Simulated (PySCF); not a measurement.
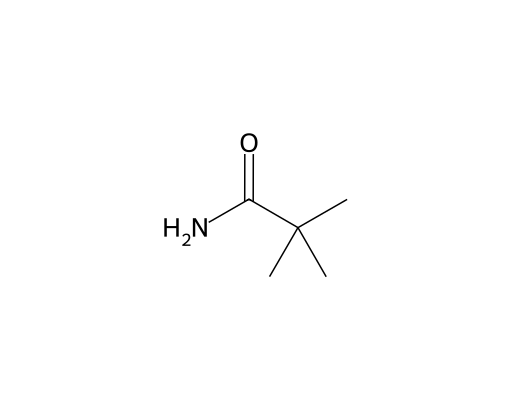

(Drawn from a calculation with PySCF.)

A structural formula.

Q: Transcribe the drawing into SMILES.

A: CC(C)(C)C(N)=O

Q: Give the formula, hydrogens included.

A: C5H11NO.

The PBE0-D3(BJ)/def2-SVP geometry optimisation behind this (18 atoms in its input) needed 62 s on one thread (processor not recorded).
